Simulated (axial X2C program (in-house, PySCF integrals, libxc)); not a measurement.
Relativistic diatomic calculation, with input and output: OsBr

OsBr, single determinant with Ω = 9/2. Level asked for: PBE0, two-component X2C with atomic mean-field Coulomb and Gaunt terms, Os dyall-cv3z, Br dyall-cv3z (cores contracted) (axial X2C program (in-house, PySCF integrals, libxc)).

## Input
```
{"zs": [76, 35], "q": 0, "bas": ["dyall-cv3z", "dyall-cv3z"], "levels": ["PBE0", "HF", "PBEsol"], "cc": true, "r0": 2.43, "thr": -2.0, "nmax": 90, "npts": 10, "nst": 2, "ntry": 6}
```

The line is the task of a batch: nuclear charges, charge, bases, the levels to run, a first guess of the distance and further settings. This report covers PBE0 with spin-orbit coupling. The log is that of the reference distance 2.425 Å.

The run was one of a batch that the task file lists, launched with:
```bash
python <driver script> task.json out
```

## The program's output
```
two-component X2C + atomic mean field  PBE0
basis functions 280  fitting functions 1457  grid points 5804
iter        total energy     max residual
   1     -19860.580020651     4.98e+00
   2     -19860.616716584     2.65e-03
   3     -19860.616721845     2.30e-03
   4     -19860.616723024     1.76e-04
   5     -19860.616723363     4.33e-04
   6     -19860.616723531     4.98e-05
   7     -19860.616723587     6.63e-05
   8     -19860.616723667     2.81e-05
   9     -19860.616723702     3.72e-05
  10     -19860.616723706     1.05e-05
converged
one-electron -28428.75865014  Coulomb 8441.35056800  exact exchange -107.60495512  xc functional -329.67011687  nuclear repulsion 580.45830146  atomic mean-field constant -16.39187103
```

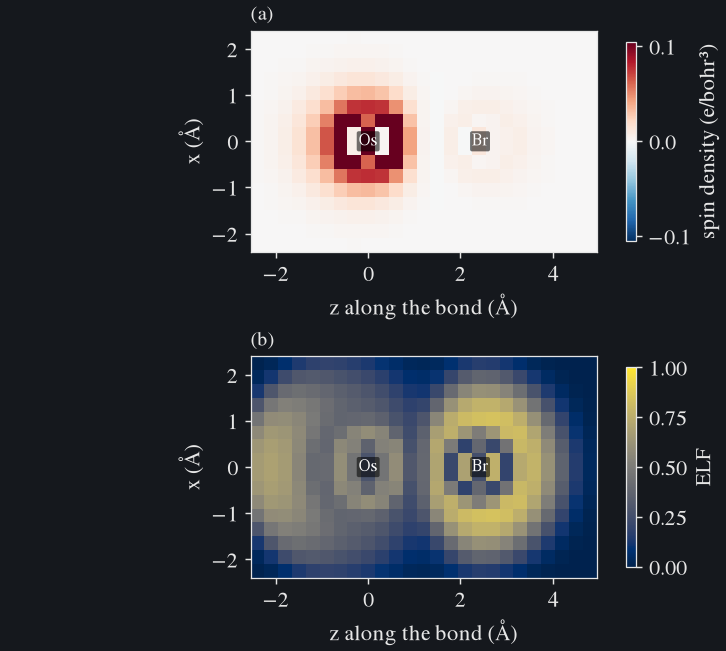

**Figure 1.** (a) spin density; (b) electron localisation function, in a plane that holds the axis, at 2.42 Å, on points 0.3 Å apart (one half computed, the other mirrored); the structure near the nuclei is finer than these points.

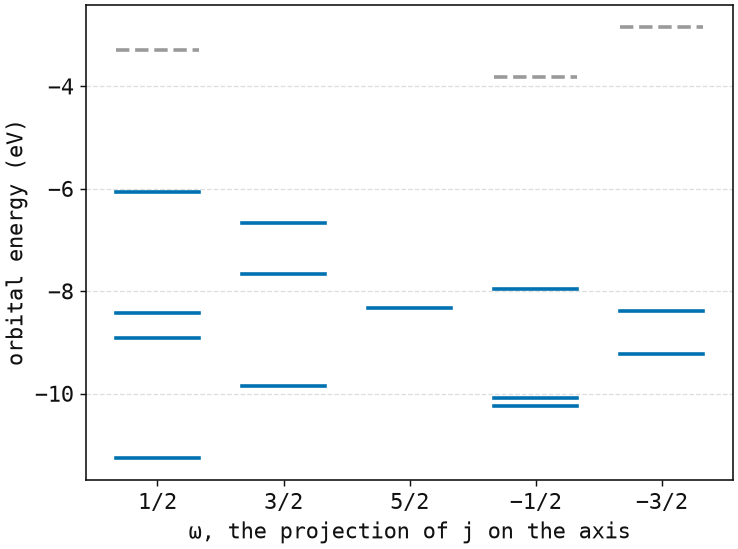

**Figure 2.** Orbital energies near the frontier at 2.42 Å, filled (solid) and empty (dashed). The highest filled spinor (1/2; 34 % Os s, 26 % Os p) lies at −6.06 eV, the lowest empty one (−1/2; 52 % Os s, 44 % Os d) at −3.81 eV.

## Outcome

| quantity | value |
| --- | --- |
| outcome | not converged in a step after the SCF shown |
| hardware | 1 thread of Arm Neoverse V2, 24 GiB of memory available, shared host |
| wall time | 16 s |
| peak memory | 1.1 GiB |

## What went wrong

The SCF whose log is shown converged, but a later step did not. The run therefore gave no full result.
